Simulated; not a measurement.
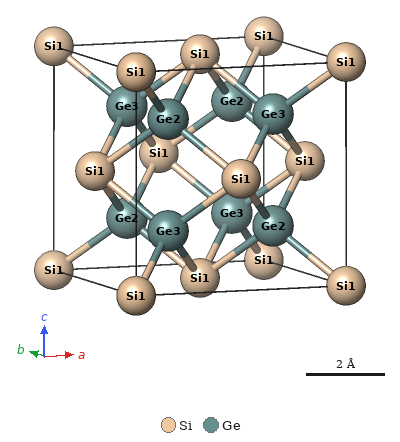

Fig. 1: The input geometry (ball-and-stick view of the cell 4 times as large as that of the calculation, set on its symmetry axes, seen slightly off an axis; atoms are numbered from 1 in the order of the input). Near neighbours in the crystal (not all of them lie inside the picture): Si has 8 Ge at 2.50 Å; Ge has 4 Si at 2.50 Å.

## Single-point calculation of Ge$_{2}$Si

System: Ge$_{2}$Si (Fm-3m, 3 atoms in the cell).
Method: DFT PBE, scalar-relativistic, plane waves, PAW, no spin polarisation.

Figures and captions count atoms from 1; the log counts them from 0 in places.

The input:
```yaml
crystal:
  lattice:
    - [0.0, 2.8914167062, 2.8914167062]
    - [2.8914167062, 0.0, 2.8914167062]
    - [2.8914167062, 2.8914167062, 0.0]
  atoms:
    - { symbol: Si, position: [0.0, 0.0, 0.0] }
    - { symbol: Ge, position: [0.75, 0.75, 0.75] }
    - { symbol: Ge, position: [0.25, 0.25, 0.25] }
basis:
  ecutwfc: 420
kpoints:
  mp_grid: { grid: [6, 6, 6] }
hamiltonian:
  xc: pbe
scf:
  occupations: { method: gaussian, width: 0.1 }
output:
  forces: true
  stress: true
  eigenvalues: true
```

Launch command:
```bash
dft run input.yaml --threads 2 --pin off --max-ram 7168MiB --backend cpu --events-out ev --progress --plain --runs-dir out
```

Output:
```
Engine: dft, x86_64-unknown-linux-gnu
Pseudopotentials: kind: paw
Pseudopotential: Si, paw, valence charge 4, recommended cutoff 420 eV (normal), Si.paw
Pseudopotential: Ge, paw, valence charge 14, recommended cutoff 420 eV (normal), Ge.paw
Functional definition: PBE
  parameter kappa = 0.804
  parameter beta = 0.06672455060314922
  exchange = pbe_x(kappa = kappa, mu = beta*pi^2/3)
  correlation = pbe_c(beta = beta)
Crystal: 3 atoms, lattice volume = 48.346 Å³
Basis set: ecut = 420 eV, 941 PW (Γ), exchange–correlation on 60×60×60 points (8 copies of the dense FFT grid, shifted against one another)
Bands: 20, of which v1, the nominal top of the filled ones, is band 16 counted from 1 (15 counted from 0)
Symmetry: 48 space group operations
Space group: Fm-3m (ITA 225), of the structure as read, at distance tolerance 3.6e-5 Å
k-points: 16 of 216
Non-local potential: Si, projectors of the file, l = 0: 2, l = 1: 2, l = 2: 2
Non-local potential: Ge, projectors of the file, l = 0: 2, l = 1: 2, l = 2: 3, l = 3: 1
PAW form: soft (Blöchl's): semilocal exchange-correlation on the pseudo side does not see the compensation charge
PAW one-centre angular grid: Si, 110 points (default); XC on 64 Gauss nodes
PAW one-centre angular grid: Ge, 590 points (default); XC on 64 Gauss nodes
Initial density: superposition of atomic densities (neutral atoms: chi_scale 0, normalization atom), corrected by the library's trained network
Initial wavefunctions: pseudopotential atomic-orbital guess
Functional: x = pbe(κ = 0.804, μ = 0.2195149727645171), c = pbe(β = 0.06672455060314922)
SCF iter   1: F=—  HF=-9223.919988 eV  |F-HF|=—  |Δ(HF+E_count)|=         —  Δρ=1.73e-3  dr2=6.82e-4  ethr=1.77e-3  ⟨swp⟩=4.9  Hψ=1467  notcnv=0
preconditioner: auto → none  [insulator: Δε(μ)=0.152 eV  Ē_g=20.964 eV  σ=0.100 eV  W_gap=0.72  n_scr=14 (ndim 8)  ℏωp=30.2 eV  f_vac=0.006  D(μ)=1.42/eV (n_scr^D=14)  ε∞_Penn≈3.1]
SCF iter   2: F=—  HF=-9223.919291 eV  |F-HF|=—  |Δ(HF+E_count)|=   6.96e-4  Δρ=6.86e-4  dr2=1.59e-4  ethr=2.13e-6  ⟨swp⟩=2.0  Hψ=690  notcnv=0
SCF iter   3: F=—  HF=-9223.919374 eV  |F-HF|=—  |Δ(HF+E_count)|=   8.28e-5  Δρ=3.45e-4  dr2=2.22e-5  ethr=4.98e-7  ⟨swp⟩=2.0  Hψ=577  notcnv=0
SCF iter   4: F=—  HF=-9223.919367 eV  |F-HF|=—  |Δ(HF+E_count)|=   7.44e-6  Δρ=9.88e-5  dr2=1.77e-6  ethr=6.95e-8  ⟨swp⟩=2.0  Hψ=577  notcnv=0
SCF iter   5: F=—  HF=-9223.919367 eV  |F-HF|=—  |Δ(HF+E_count)|=   1.17e-7  Δρ=2.37e-5  dr2=1.22e-7  ethr=5.52e-9  ⟨swp⟩=2.0  Hψ=560  notcnv=0
SCF iter   6: F=-9223.919367 eV  HF=-9223.919367 eV  |F-HF|=3.60e-8  |Δ(HF+E_count)|=   1.43e-7  Δρ=6.81e-6  dr2=1.36e-8  ethr=3.13e-10  ⟨swp⟩=5.7  Hψ=1448  notcnv=0
SCF 1 converged in 6 iterations: F = -9223.919367 eV  dr2 = 1.36e-8
  greatest PAW one-centre occupation: 0.998 electrons in one spin orbital (limit 2), on the Ge atom at site 2 (counted from 0), in its partial waves of l = 2
SCF converged after 6 iterations
Free energy (F): -9223.919367 eV
Harris-Foulkes:  -9223.919367 eV  (|F-HF|=3.60e-8)
Internal energy: -9223.912171 eV  (E = F + TS)
E sigma→0 (E₀):  -9223.915769 eV
Entropy (-TS):   -0.007196 eV (-2.399 meV/atom)
Fermi energy:    11.999793 eV
--- Per-component energies (eV) ---
  E_band       = -178.250747
  E_kinetic    = 271.291513
  E_local      = -4515.898008  (includes V_loc(G=0)·N_el)
  E_nonlocal   = 859.911667
  E_hartree    = 2004.017986
  E_xc         = -210.984666
  E_vxc        = -182.031418  (∫ρ·V_xc dr)
  E_paw        = -4547.763790  (= ΣΔE_a)
  E_vpaw       = -619.571269  (= ΣTr[D̂ρ^β])
  E_aug_tail   = 0.000407  (compensation charges beyond the density's cutoff)
  E_ewald      = -3084.487280
  E_smearing   = -0.007196  (= −TS)
  E_closure    = 0.000000  (closes the sum)
  Σ components = -9223.919367   (vs F -9223.919367, Δ=0.00e0)
--- Forces (eV/Å), atoms counted from 1 ---
  atom   1  Si    -0.00000000     0.00000000    -0.00000000
  atom   2  Ge     0.00000000    -0.00000000     0.00000000
  atom   3  Ge     0.00000000     0.00000000     0.00000000
  max |Σ_I F_I| component: 4.63e-18 eV/Å
--- Stress (GPa, compression-positive) ---
       20.706936      -0.000000       0.000000
        0.000000      20.706936      -0.000000
       -0.000000      -0.000000      20.706936
  P = ⅓ Tr σ = 20.7069 GPa (207.069 kbar)
--- Band table (eV; the first three rows and the last of 16) ---
  k-point 0: bands = ["-12.6861", "-12.6861", "-12.6484", "-12.6484", "-12.6484", "-12.5514", "-12.5514", "-12.5514", "-12.4847", "-12.4847", "-2.5527", "8.7488", "10.0183", "10.0183", "10.0183", "10.8463", "10.8463", "10.8463", "12.4281", "16.6105"]
  k-point 1: bands = ["-12.6731", "-12.6731", "-12.6428", "-12.6409", "-12.6409", "-12.5572", "-12.5568", "-12.5568", "-12.4985", "-12.4985", "-2.1950", "6.2963", "9.2608", "9.3954", "9.3954", "11.4691", "11.4691", "12.0752", "14.8969", "15.4917"]
  k-point 2: bands = ["-12.6375", "-12.6375", "-12.6266", "-12.6209", "-12.6209", "-12.5737", "-12.5723", "-12.5723", "-12.5359", "-12.5359", "-1.1398", "3.3022", "8.5695", "8.9031", "8.9031", "11.3243", "11.3243", "12.7908", "16.4582", "16.4941"]
  k-point 15: bands = ["-12.6562", "-12.6469", "-12.6282", "-12.6107", "-12.5932", "-12.5902", "-12.5785", "-12.5572", "-12.5528", "-12.5126", "1.7341", "2.3699", "3.1504", "5.7386", "9.1935", "12.3558", "13.3628", "16.1380", "17.3327", "19.5808"]
```

Key numbers:

| quantity | value |
| --- | --- |
| outcome | converged |
| space group (tolerance 0.01 Å) | Fm-3m (225) |
| electrons treated | 32 |
| free energy | −9223.9194 eV |
| Fermi energy | 12.000 eV |
| gap on the k-point mesh | none (metallic) |
| pressure | 20.71 GPa |
| largest force (length of the vector) | under 0.001 eV/Å |
| hardware | 2 threads of Intel Xeon (Granite Rapids), 32 GiB of memory available, shared host |
| peak memory | 0.36 GiB |

The cell is under a pressure of 21 GPa at this level, so it is not at its equilibrium volume.
